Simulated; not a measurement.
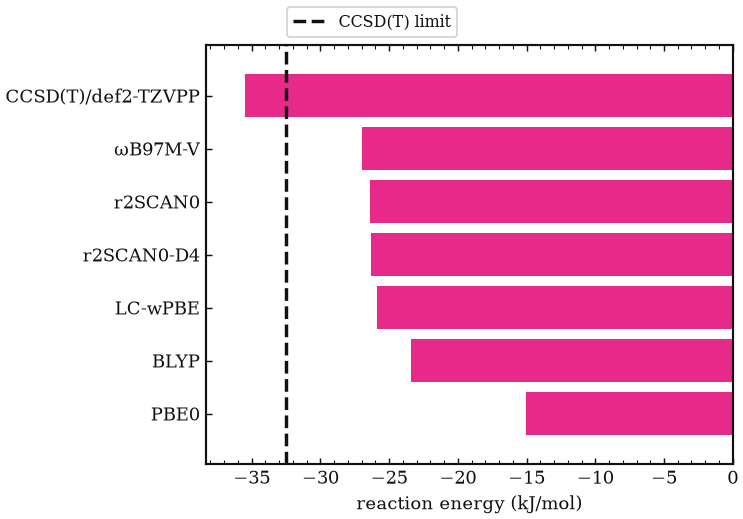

Electronic reaction energy of CH₇NSiZn (C[SiH2][Zn][NH2]) + CH₃FO (OCF) → CH₄FNOZn ([NH2][Zn][O]CF) + CH₆Si (C[SiH3]) (SMILES in brackets) at several levels (functionals in def2-TZVPP unless a basis is named), isolated molecules at PBE0-D4 triple-zeta geometries, minima by their frequencies, no zero-point or thermal terms. The line is frozen-core CCSD(T) at the basis limit (MP2 extrapolated from triple and quadruple zeta, plus CCSD(T) less MP2 in a smaller set). Choice of cores on heavy atoms: Zn/Cu 3s3p. No dispersion term is added to r2SCAN0, LC-wPBE, BLYP and PBE0. The distance of CCSD(T)/def2-TZVPP to the limit includes basis error.

Q: What range do the values span, the line included?

A: From −35.5 kJ/mol (CCSD(T)/def2-TZVPP) to −15.0 kJ/mol (PBE0).

Q: Give the values.

A:
| level | kJ/mol | less CCSD(T) limit |
| --- | --- | --- |
| CCSD(T)/def2-TZVPP | −35.5 | −2.9 |
| ωB97M-V | −27.0 | 5.5 |
| r2SCAN0 | −26.4 | 6.2 |
| r2SCAN0-D4 | −26.3 | 6.2 |
| LC-wPBE | −25.9 | 6.6 |
| BLYP | −23.4 | 9.1 |
| PBE0 | −15.0 | 17.5 |
| CCSD(T) limit | −32.5 | 0.0 |

Known limits of this run: no scalar relativity up to krypton; one conformer of each flexible molecule.
